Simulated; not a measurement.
**Molecular dynamics of Janus WSSe antidot lattice, bare edges, S on Se sites (39 atoms)**

Aim: follow Janus WSSe antidot lattice, bare edges, S on Se sites (39 atoms) for a short time with forces from DFT, then look at structure and electrons in the last frame.

Program: an electronic-structure code. Level of theory: Kohn-Sham DFT, PBE, PAW (set soft_2, large core), plane waves. Results are calculated unless marked as measured.

**1. The structure**

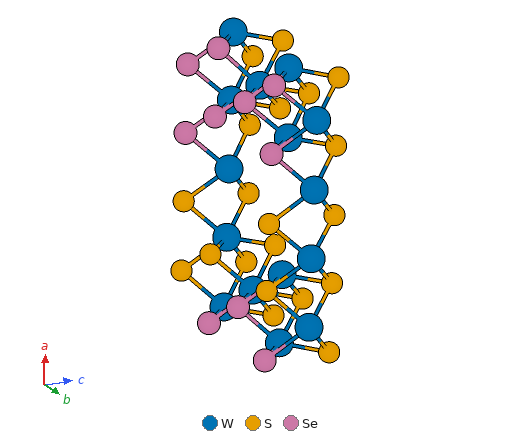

The cell as given, from the side, with the a axis up (tungsten blue, sulfur orange, selenium pink). Some periodic images of atoms are drawn too.

The cell holds 39 atoms: 13 W, 18 S and 8 Se. Cell: a = 12.880 Å, b = 11.154 Å, c = 13.230 Å, α = 90.0°, β = 90.0°, γ = 90.0°. It derives from WSeS (Janus WSSe). Janus WSSe (a = 3.22 Å), rectangular cell with x along the zigzag direction; 4 x 2 cells with a hole of radius 2.5 Å, 10 Å of vacuum, 5 of 13 Se replaced by S at random; not relaxed, displaced by a Gaussian of 0.02 Å. Vacuum lies along c.

What the set-up can't give: The main run has no spin polarisation, so moments on W can't form in it, and no Hubbard term. Sampling is at Γ alone, for a cell whose shortest periodic width is 11 Å. The levels lack spin–orbit coupling, which is large for the heavy elements here.

**2. Dynamics at 600 K**

A Nosé–Hoover thermostat steers the temperature while disturbing the dynamics little. The time step is 2.0 fs.

File input.yaml:

```yaml
crystal:
  lattice:
    - [12.88, 0.0, 0.0]
    - [0.0, 11.15441, 0.0]
    - [0.0, 0.0, 13.23]
  atoms:
    - { symbol: W, position: [0.00046, 0.17259, 0.50545] }
    - { symbol: S, position: [0.1257, 0.08161, 0.62374] }
    - { symbol: S, position: [0.12471, 0.08461, 0.37858] }
    - { symbol: W, position: [0.12756, 0.41764, 0.50548] }
    - { symbol: S, position: [0.99812, 0.33375, 0.62348] }
    - { symbol: Se, position: [0.00086, 0.33598, 0.37967] }
    - { symbol: W, position: [0.00245, 0.66568, 0.5042] }
    - { symbol: S, position: [0.12663, 0.5833, 0.62226] }
    - { symbol: Se, position: [0.12514, 0.58255, 0.37975] }
    - { symbol: W, position: [0.12582, 0.91496, 0.50545] }
    - { symbol: S, position: [0.99948, 0.83561, 0.61953] }
    - { symbol: Se, position: [0.99809, 0.83044, 0.3793] }
    - { symbol: W, position: [0.25203, 0.16811, 0.50898] }
    - { symbol: S, position: [0.37563, 0.08366, 0.62282] }
    - { symbol: S, position: [0.37634, 0.08247, 0.37892] }
    - { symbol: S, position: [0.25264, 0.32892, 0.62278] }
    - { symbol: S, position: [0.25067, 0.33256, 0.37747] }
    - { symbol: W, position: [0.2511, 0.66838, 0.50483] }
    - { symbol: W, position: [0.37416, 0.91208, 0.50628] }
    - { symbol: S, position: [0.25008, 0.83421, 0.62186] }
    - { symbol: S, position: [0.25045, 0.82887, 0.37845] }
    - { symbol: W, position: [0.50108, 0.16886, 0.50846] }
    - { symbol: S, position: [0.62454, 0.08118, 0.61961] }
    - { symbol: Se, position: [0.62516, 0.08278, 0.37679] }
    - { symbol: W, position: [0.62462, 0.91469, 0.50767] }
    - { symbol: S, position: [0.4986, 0.83712, 0.62109] }
    - { symbol: S, position: [0.4953, 0.83303, 0.37707] }
    - { symbol: W, position: [0.75153, 0.1683, 0.50834] }
    - { symbol: S, position: [0.87402, 0.08233, 0.62116] }
    - { symbol: Se, position: [0.8744, 0.08303, 0.37639] }
    - { symbol: W, position: [0.87234, 0.41729, 0.50524] }
    - { symbol: S, position: [0.75156, 0.33252, 0.62225] }
    - { symbol: Se, position: [0.75194, 0.33329, 0.37669] }
    - { symbol: W, position: [0.7488, 0.6694, 0.50957] }
    - { symbol: S, position: [0.87414, 0.58447, 0.61965] }
    - { symbol: Se, position: [0.87177, 0.58501, 0.37763] }
    - { symbol: W, position: [0.87862, 0.91698, 0.50735] }
    - { symbol: S, position: [0.74951, 0.83108, 0.62082] }
    - { symbol: Se, position: [0.75007, 0.8342, 0.3771] }
kpoints:
  mp_grid: { grid: [1, 1, 1] }
hamiltonian:
  xc: pbe
  pseudopotentials: { kind: paw, core: large }
scf:
  occupations: { method: gaussian, width: 0.025 }
output:
  forces: true
md:
  timestep: 2.0
  n_steps: 106
  ensemble: nvt_nose_hoover
  temperature: 600
  initial_velocities: maxwell_boltzmann
  seed: 4180
```

The run is started by

```
$ dft run input.yaml --threads 4 --pin off --max-ram 8192MiB --backend cpu --events-out ev --progress --plain --runs-dir out
```

Numbers of over 12 decimals in the logs are rounded to 6 here.

Output:

```text
Warning: md: disabling space-group detection — thermal motion breaks the input geometry's symmetry, so no spatial operation reduces the k-mesh or symmetrises the density; time reversal is kept, so that k and −k are solved as one point where they differ and the mesh holds both, and exact exchange and, on two spinor components, a DFT+U term hold to it where the run has them: [...]
Engine: dft, aarch64-unknown-linux-gnu
Pseudopotentials: kind: paw
Pseudopotential: W, paw, valence charge 14, recommended cutoff 420 eV (normal), W.paw
Pseudopotential: S, paw, valence charge 6, recommended cutoff 420 eV (normal), S.paw
Pseudopotential: Se, paw, valence charge 6, recommended cutoff 420 eV (normal), Se.paw#standard-large-core
Functional definition: PBE
  parameter kappa = 0.804
  parameter beta = 0.066725
  exchange = pbe_x(kappa = kappa, mu = beta*pi^2/3)
  correlation = pbe_c(beta = beta)
Crystal: 39 atoms, lattice volume = 1900.738 Å³
Basis set: ecut = 420 eV, 37127 PW (Γ), exchange–correlation on 180×150×180 points (8 copies of the dense FFT grid, shifted against one another)
Bands: 208, of which v1, the nominal top of the filled ones, is band 169 counted from 1 (168 counted from 0)
Symmetry: 1 space group operations
k-points: 1
Non-local potential: W, projectors of the file, l = 0: 3, l = 1: 2, l = 2: 2, l = 3: 1
Non-local potential: S, projectors of the file, l = 0: 2, l = 1: 2, l = 2: 2
Non-local potential: Se, projectors of the file, l = 0: 2, l = 1: 2, l = 2: 2
PAW form: soft (Blöchl's): semilocal exchange-correlation on the pseudo side does not see the compensation charge
PAW one-centre angular grid: W, 590 points (default); XC on 64 Gauss nodes
PAW one-centre angular grid: S, 110 points (default); XC on 64 Gauss nodes
PAW one-centre angular grid: Se, 110 points (default); XC on 64 Gauss nodes
Initial density: superposition of atomic densities (neutral atoms: chi_scale 0, normalization atom)
Initial wavefunctions: pseudopotential atomic-orbital guess
Functional: x = pbe(κ = 0.804, μ = 0.219515), c = pbe(β = 0.066725)
SCF iter   1: F=—  HF=-171887.153704 eV  |F-HF|=—  |Δ(HF+E_count)|=         —  Δρ=3.15e-2  dr2=3.80e1  ethr=3.10e-3  ⟨swp⟩=8.0  Hψ=1003  notcnv=0  defer=1
preconditioner: auto → Resta (q_TF=auto, 2.046 Å⁻¹)  ε∞=3.7  [insulator: Δε(μ)=0.332 eV  Ē_g=7.990 eV  σ=0.025 eV  W_gap=1.00  n_scr=282 (ndim 8)  ℏωp=13.0 eV  f_vac=0.529  D(μ)=0.00/eV (n_scr^D=0)  ε∞_Penn≈3.7  vacuum switching on, ρ_ref=4.6e-3 e/Å³]
SCF iter   2: F=—  HF=-171883.489666 eV  |F-HF|=—  |Δ(HF+E_count)|=    3.66e0  Δρ=3.14e-2  dr2=7.01e1  ethr=3.10e-3  ⟨swp⟩=4.0  Hψ=420  notcnv=0  defer=31
SCF iter   3: F=—  HF=-171881.234456 eV  |F-HF|=—  |Δ(HF+E_count)|=    2.26e0  Δρ=1.78e-2  dr2=2.24e1  ethr=3.10e-3  ⟨swp⟩=4.0  Hψ=387  notcnv=0  defer=31
SCF iter   4: F=—  HF=-171879.603681 eV  |F-HF|=—  |Δ(HF+E_count)|=    1.63e0  Δρ=1.20e-2  dr2=8.34e0  ethr=3.10e-3  ⟨swp⟩=3.0  Hψ=493  notcnv=0  defer=31
SCF iter   5: F=—  HF=-171878.894582 eV  |F-HF|=—  |Δ(HF+E_count)|=   7.09e-1  Δρ=6.15e-3  dr2=2.46e0  ethr=2.47e-3  ⟨swp⟩=3.0  Hψ=248  notcnv=0  defer=31
SCF iter   6: F=—  HF=-171878.742048 eV  |F-HF|=—  |Δ(HF+E_count)|=   1.53e-1  Δρ=3.00e-3  dr2=2.14e-1  ethr=7.26e-4  ⟨swp⟩=2.0  Hψ=299  notcnv=0  defer=31
SCF iter   7: F=—  HF=-171878.748667 eV  |F-HF|=—  |Δ(HF+E_count)|=   6.62e-3  Δρ=2.15e-3  dr2=3.35e-1  ethr=6.35e-5  ⟨swp⟩=3.0  Hψ=284  notcnv=0  defer=31
SCF iter   8: F=—  HF=-171878.740612 eV  |F-HF|=—  |Δ(HF+E_count)|=   8.05e-3  Δρ=1.34e-3  dr2=1.65e-1  ethr=6.35e-5  ⟨swp⟩=3.0  Hψ=266  notcnv=0  defer=31
SCF iter   9: F=—  HF=-171878.733383 eV  |F-HF|=—  |Δ(HF+E_count)|=   7.23e-3  Δρ=5.07e-4  dr2=1.19e-2  ethr=4.88e-5  ⟨swp⟩=3.0  Hψ=204  notcnv=0  defer=31
SCF iter  10: F=—  HF=-171878.733166 eV  |F-HF|=—  |Δ(HF+E_count)|=   2.18e-4  Δρ=2.79e-4  dr2=2.81e-3  ethr=3.52e-6  ⟨swp⟩=3.0  Hψ=309  notcnv=0  defer=31
SCF iter  11: F=—  HF=-171878.733650 eV  |F-HF|=—  |Δ(HF+E_count)|=   4.84e-4  Δρ=1.54e-4  dr2=1.22e-3  ethr=8.32e-7  ⟨swp⟩=2.0  Hψ=251  notcnv=0  defer=31
SCF iter  12: F=—  HF=-171878.733690 eV  |F-HF|=—  |Δ(HF+E_count)|=   4.05e-5  Δρ=1.08e-4  dr2=6.63e-4  ethr=3.61e-7  ⟨swp⟩=2.0  Hψ=260  notcnv=0  defer=31
SCF iter  13: F=—  HF=-171878.733638 eV  |F-HF|=—  |Δ(HF+E_count)|=   5.28e-5  Δρ=3.94e-5  dr2=5.30e-5  ethr=1.96e-7  ⟨swp⟩=2.0  Hψ=234  notcnv=0  defer=31
SCF iter  14: F=—  HF=-171878.734033 eV  |F-HF|=—  |Δ(HF+E_count)|=   3.96e-4  Δρ=4.13e-5  dr2=1.53e-4  ethr=1.57e-8  ⟨swp⟩=2.0  Hψ=333  notcnv=0  defer=31
SCF iter  15: F=—  HF=-171878.734053 eV  |F-HF|=—  |Δ(HF+E_count)|=   1.99e-5  Δρ=2.80e-5  dr2=6.53e-5  ethr=1.57e-8  ⟨swp⟩=2.0  Hψ=250  notcnv=0  defer=31
SCF iter  16: F=—  HF=-171878.734044 eV  |F-HF|=—  |Δ(HF+E_count)|=   9.70e-6  Δρ=1.04e-5  dr2=6.78e-6  ethr=1.57e-8  ⟨swp⟩=2.0  Hψ=220  notcnv=0  defer=31
SCF iter  17: F=—  HF=-171878.733583 eV  |F-HF|=—  |Δ(HF+E_count)|=   4.61e-4  Δρ=9.85e-6  dr2=8.29e-6  ethr=2.01e-9  ⟨swp⟩=2.0  Hψ=259  notcnv=0  defer=31
SCF iter  18: F=—  HF=-171878.733583 eV  |F-HF|=—  |Δ(HF+E_count)|=   2.43e-7  Δρ=4.04e-6  dr2=7.34e-7  ethr=2.01e-9  ⟨swp⟩=2.0  Hψ=199  notcnv=0  defer=31
[...]
md step     6: t =    12.00 fs  T =   545.7 K  F+E_penalty+E_count = -171878.46504459 eV  E_kin = 2.680457 eV  conserved = -171875.78576521 eV  (4 SCF iters)
md step     7: t =    14.00 fs  T =   538.9 K  F+E_penalty+E_count = -171878.43075288 eV  E_kin = 2.646885 eV  conserved = -171875.78572873 eV  (4 SCF iters)
md step     8: t =    16.00 fs  T =   533.6 K  F+E_penalty+E_count = -171878.40372484 eV  E_kin = 2.620741 eV  conserved = -171875.78573594 eV  (5 SCF iters)
md step     9: t =    18.00 fs  T =   529.8 K  F+E_penalty+E_count = -171878.38426911 eV  E_kin = 2.602357 eV  conserved = -171875.78578278 eV  (4 SCF iters)
md step    10: t =    20.00 fs  T =   527.6 K  F+E_penalty+E_count = -171878.37210876 eV  E_kin = 2.591483 eV  conserved = -171875.78585530 eV  (14 SCF iters)
md step    11: t =    22.00 fs  T =   526.8 K  F+E_penalty+E_count = -171878.36655563 eV  E_kin = 2.587460 eV  conserved = -171875.78593533 eV  (5 SCF iters)
md step    12: t =    24.00 fs  T =   527.2 K  F+E_penalty+E_count = -171878.36674714 eV  E_kin = 2.589449 eV  conserved = -171875.78600818 eV  (5 SCF iters)
md step    13: t =    26.00 fs  T =   528.7 K  F+E_penalty+E_count = -171878.37189856 eV  E_kin = 2.596684 eV  conserved = -171875.78605885 eV  (5 SCF iters)
md step    14: t =    28.00 fs  T =   531.1 K  F+E_penalty+E_count = -171878.38151553 eV  E_kin = 2.608686 eV  conserved = -171875.78607559 eV  (5 SCF iters)
md step    15: t =    30.00 fs  T =   534.5 K  F+E_penalty+E_count = -171878.39551378 eV  E_kin = 2.625370 eV  conserved = -171875.78605866 eV  (4 SCF iters)
md step    16: t =    32.00 fs  T =   538.9 K  F+E_penalty+E_count = -171878.41420418 eV  E_kin = 2.647035 eV  conserved = -171875.78601937 eV  (5 SCF iters)
md step    17: t =    34.00 fs  T =   544.4 K  F+E_penalty+E_count = -171878.43812626 eV  E_kin = 2.674199 eV  conserved = -171875.78597632 eV  (5 SCF iters)
md step    18: t =    36.00 fs  T =   551.2 K  F+E_penalty+E_count = -171878.46774775 eV  E_kin = 2.707300 eV  conserved = -171875.78595439 eV  (5 SCF iters)
md step    19: t =    38.00 fs  T =   559.1 K  F+E_penalty+E_count = -171878.50309410 eV  E_kin = 2.746329 eV  conserved = -171875.78597807 eV  (4 SCF iters)
md step    20: t =    40.00 fs  T =   568.1 K  F+E_penalty+E_count = -171878.54339778 eV  E_kin = 2.790491 eV  conserved = -171875.78606308 eV  (12 SCF iters)
md step    21: t =    42.00 fs  T =   577.8 K  F+E_penalty+E_count = -171878.58686519 eV  E_kin = 2.837970 eV  conserved = -171875.78621227 eV  (7 SCF iters)
md step    22: t =    44.00 fs  T =   587.5 K  F+E_penalty+E_count = -171878.63063168 eV  E_kin = 2.885885 eV  conserved = -171875.78641601 eV  (5 SCF iters)
md step    23: t =    46.00 fs  T =   596.6 K  F+E_penalty+E_count = -171878.67092333 eV  E_kin = 2.930450 eV  conserved = -171875.78665291 eV  (5 SCF iters)
[...]
md step    99: t =   198.00 fs  T =   599.5 K  F+E_penalty+E_count = -171877.57015753 eV  E_kin = 2.944668 eV  conserved = -171875.78499998 eV  (5 SCF iters)
md step   100: t =   200.00 fs  T =   578.7 K  F+E_penalty+E_count = -171877.45580843 eV  E_kin = 2.842553 eV  conserved = -171875.78457392 eV  (15 SCF iters)
md step   101: t =   202.00 fs  T =   558.1 K  F+E_penalty+E_count = -171877.34291951 eV  E_kin = 2.741298 eV  conserved = -171875.78415164 eV  (7 SCF iters)
md step   102: t =   204.00 fs  T =   539.1 K  F+E_penalty+E_count = -171877.23847682 eV  E_kin = 2.647961 eV  conserved = -171875.78375940 eV  (5 SCF iters)
md step   103: t =   206.00 fs  T =   523.0 K  F+E_penalty+E_count = -171877.14895843 eV  E_kin = 2.569113 eV  conserved = -171875.78341880 eV  (6 SCF iters)
md step   104: t =   208.00 fs  T =   511.1 K  F+E_penalty+E_count = -171877.07996847 eV  E_kin = 2.510455 eV  conserved = -171875.78314884 eV  (5 SCF iters)
md step   105: t =   210.00 fs  T =   504.2 K  F+E_penalty+E_count = -171877.03590404 eV  E_kin = 2.476485 eV  conserved = -171875.78297029 eV  (5 SCF iters)
md step   106: t =   212.00 fs  T =   502.9 K  F+E_penalty+E_count = -171877.01959772 eV  E_kin = 2.470129 eV  conserved = -171875.78290724 eV  (11 SCF iters)
SCF converged after 11 iterations
Free energy (F): -171877.019598 eV
Harris-Foulkes:  -171877.019598 eV  (|F-HF|=2.37e-8)
Internal energy: -171877.007033 eV  (E = F + TS)
E sigma→0 (E₀):  -171877.013315 eV
Entropy (-TS):   -0.012565 eV (-0.322 meV/atom)
Fermi energy:    1.150279 eV
--- Per-component energies (eV) ---
  E_band       = -5863.259399
  E_kinetic    = 8564.903108
  E_local      = -99588.663570  (includes V_loc(G=0)·N_el)
  E_nonlocal   = 955.433007
  E_hartree    = 45650.814113
  E_xc         = -6723.949212
  E_vxc        = -5307.874571  (∫ρ·V_xc dr)
  E_paw        = -139757.351119  (= ΣΔE_a)
  E_vpaw       = -1788.681496  (= ΣTr[D̂ρ^β])
  E_aug_tail   = -0.000741  (compensation charges beyond the density's cutoff)
  E_ewald      = 19021.807381
  E_smearing   = -0.012565  (= −TS)
  E_closure    = 0.000000  (closes the sum)
  Σ components = -171877.019598   (vs F -171877.019598, Δ=0.00e0)
--- Forces (eV/Å), atoms counted from 1 ---
  atom   1  W      0.02595345     0.25938209    -0.87565684
  atom   2  S     -1.00991614    -0.65976202     0.46322055
  atom   3  S      0.68342811     1.01975809    -2.16387140
  atom   4  W     -0.54999288    -0.13257849    -0.83064660
  atom   5  S     -0.30262110     0.72700937     0.63020615
  atom   6  Se    -0.51527636    -0.31746770     1.39339183
  atom   7  W      0.24109092     0.20530899    -0.80057313
  atom   8  S     -1.02534257     0.56274185    -0.22230597
  atom   9  Se     1.07867539     0.52904300     1.31509590
  atom  10  W     -1.31327088    -2.13570782     3.02882636
  atom  11  S      0.04925327     0.53787956     0.16931919
  atom  12  Se     0.14193636    -0.16720052     1.04078641
  atom  13  W     -0.19041267     0.85892712    -1.08855438
  atom  14  S      0.86449695     0.10321959     1.85379989
[...]
atom  38  S     -0.28992840    -0.23790292    -0.81096298
  atom  39  Se    -0.87071943     0.95913835     0.37163718
  max |Σ_I F_I| component: 7.54e-5 eV/Å
--- MD trajectory: 106 steps, t = 0.0 → 212.0 fs ---
  final state: T = 502.9 K   F+E_penalty+E_count = -171877.01959772 eV   E_kin = 2.470129 eV
  conserved energy: peak-to-peak 4.446e-3 eV (1.140e-4 eV/atom) over 212.0 fs
```

Elapsed: 13 min, on 4 threads of Arm Neoverse V1, shared host; peak memory 1.7 GiB.

Reading the cycles: dr2 is the Hartree energy of the density residual (eV), the measure of convergence; HF is the Harris–Foulkes estimate of the energy, which meets the free energy F at convergence.

The program notes that potentials were chosen by core size and it switched symmetry off.

The trajectory, sampled:

| time (fs) | T (K) | potential (meV/atom) | conserved (meV/atom) |
| --- | --- | --- | --- |
| 0.0 | 600 | 0.0 | 0.00 |
| 14.0 | 539 | 7.8 | 0.02 |
| 28.0 | 531 | 9.0 | 0.01 |
| 42.0 | 578 | 3.8 | 0.01 |
| 56.0 | 602 | 1.5 | -0.02 |
| 70.0 | 462 | 20.1 | 0.04 |
| 84.0 | 417 | 27.0 | 0.06 |
| 98.0 | 575 | 9.3 | 0.00 |
| 114.0 | 633 | 6.0 | 0.02 |
| 128.0 | 624 | 10.7 | 0.02 |
| 142.0 | 624 | 14.3 | 0.02 |
| 156.0 | 599 | 20.9 | 0.04 |
| 170.0 | 599 | 24.1 | 0.06 |
| 184.0 | 658 | 19.8 | 0.02 |
| 198.0 | 599 | 29.8 | 0.04 |
| 212.0 | 503 | 43.9 | 0.09 |

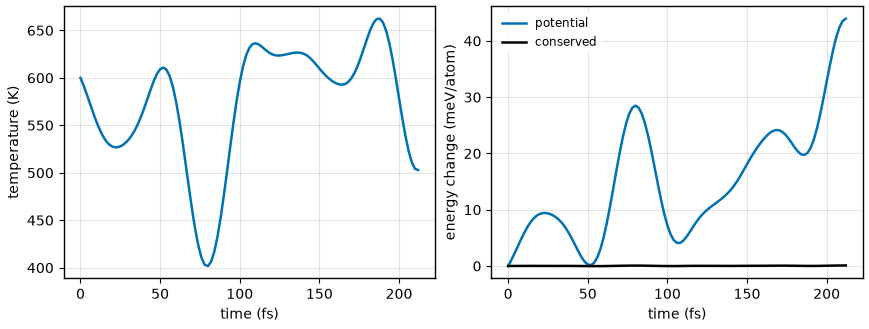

Temperature and energies against time.

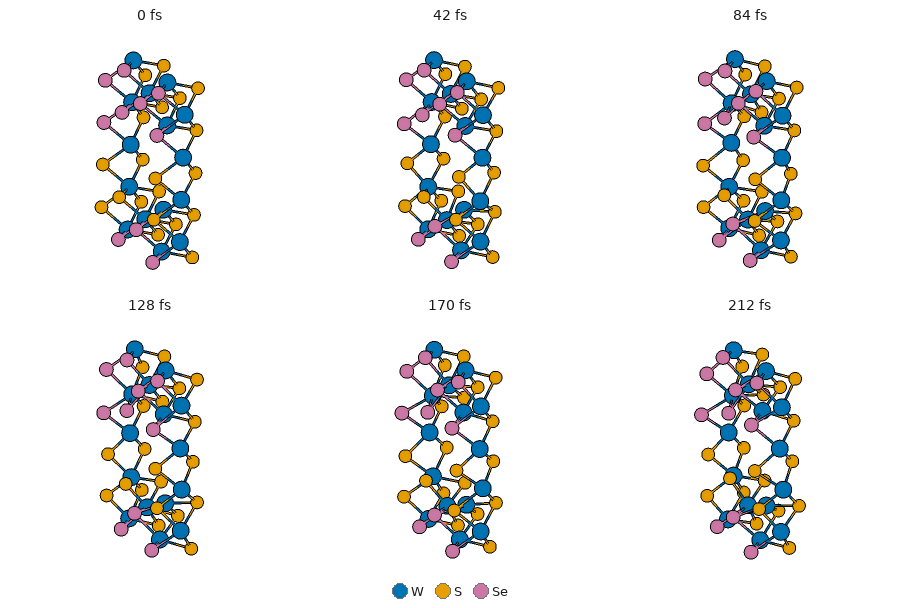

6 frames of the run.

Mean square displacement from the first frame to the last: W 0.087 Å², S 0.14 Å², Se 0.19 Å².

Positions (Å) and forces (eV/Å) at 212.0 fs:

```xyz
39
Lattice="12.880 0.000 0.000 0.000 11.154 0.000 0.000 0.000 13.230" Properties=species:S:1:pos:R:3:forces:R:3 pbc="T T T"
W    -0.007    1.876    6.737    0.026    0.259   -0.876
S     1.591    1.038    8.383   -1.010   -0.660    0.463
S     1.714    1.112    5.382    0.683    1.020   -2.164
W     1.942    4.733    6.856   -0.550   -0.133   -0.831
S    12.961    3.736    8.117   -0.303    0.727    0.630
Se    0.238    3.733    4.928   -0.515   -0.318    1.393
W     0.088    7.256    6.641    0.241    0.205   -0.801
S     1.883    6.459    8.456   -1.025    0.563   -0.222
Se    1.788    6.382    4.824    1.079    0.529    1.315
W     1.701   10.421    6.662   -1.313   -2.136    3.029
S    12.833    9.249    8.000    0.049    0.538    0.169
Se   12.935    9.385    4.822    0.142   -0.167    1.041
W     3.310    1.928    7.051   -0.190    0.859   -1.089
S     4.955    0.922    8.328    0.865    0.103    1.854
S     4.790    0.912    5.453   -0.625    0.491   -2.599
S     3.337    3.831    8.599   -0.284   -0.405    0.374
S     3.821    3.789    5.803    0.052    0.582   -1.568
W     2.881    7.786    6.763   -0.420   -1.526    0.906
W     4.824   10.189    6.856    0.645   -0.657    0.690
S     3.189    9.540    8.517   -0.240   -1.018   -1.004
S     3.309    9.482    5.309   -0.407    0.213   -3.080
W     6.550    1.639    6.683    0.995   -0.324    2.271
S     8.114    0.716    8.356   -0.745    0.430   -1.486
Se    7.902    0.944    4.784    0.382   -0.145    0.096
W     7.967   10.108    6.497   -0.601   -0.949    0.437
S     6.471    9.036    8.113    0.385    0.250   -0.362
S     6.122    9.095    5.048    1.331    0.872    1.182
W     9.434    1.946    6.766    0.077   -0.127   -0.670
S    11.156    0.809    8.032    0.143    0.399    1.388
Se   11.058    1.136    4.996    0.565   -0.428   -0.235
W    11.129    4.582    6.652    1.214    0.946    0.090
S     9.842    3.609    8.390   -0.595    0.139    0.009
Se    8.957    4.158    5.321    0.441   -0.479    0.417
W     9.996    7.359    6.402   -0.198   -0.063    1.560
S    11.301    6.456    8.244   -0.047   -0.406   -1.029
Se   11.460    6.279    4.721    0.054    0.319    0.464
W    11.129   10.168    6.524    0.862   -0.224   -1.323
S     9.602    9.141    8.052   -0.290   -0.238   -0.811
Se    9.661    9.072    4.662   -0.871    0.959    0.372
```

Mean square displacement against time lag:

| time lag (fs) | S (Å²) | Se (Å²) | W (Å²) |
| --- | --- | --- | --- |
| 2.0 | 1.7e-4 | 7.1e-5 | 3.4e-5 |
| 14.0 | 0.00789 | 0.00349 | 0.00165 |
| 22.0 | 0.0179 | 0.00844 | 0.00393 |
| 36.0 | 0.0382 | 0.0211 | 0.00956 |
| 48.0 | 0.0514 | 0.0342 | 0.0154 |
| 58.0 | 0.0567 | 0.0454 | 0.0206 |
| 70.0 | 0.0569 | 0.0583 | 0.0274 |
| 84.0 | 0.0537 | 0.0719 | 0.0358 |
| 92.0 | 0.0532 | 0.0789 | 0.0410 |
| 106.0 | 0.0578 | 0.0900 | 0.0507 |

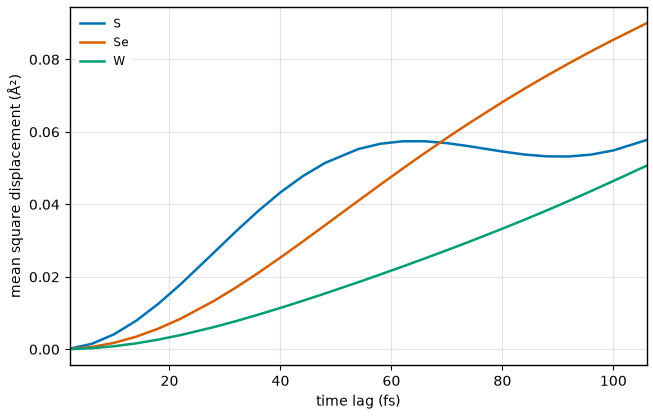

Mean square displacement, plotted against time lag.

Over the second half of 212 fs the temperature averages 611 K with swings of 37 K r.m.s. The conserved energy stays within 0.11 meV/atom, peak to peak. From first frame to last Se has the largest mean square displacement, 0.19 Å² at the end; the farthest move is 1.01 Å. The run spans 0.21 ps, too short for its means to be equilibrium values.

[end of part 1 of 2]

[Logs are printed without paths, hosts, clocks, repeated set-up lines and the standing remarks that a program may print on its own settings, such as how far it seeks lower states.]

[Hosts, paths, dates, database ids (printed as entryN), source tags and the programs' standing remarks are cut or masked in the printed files.]
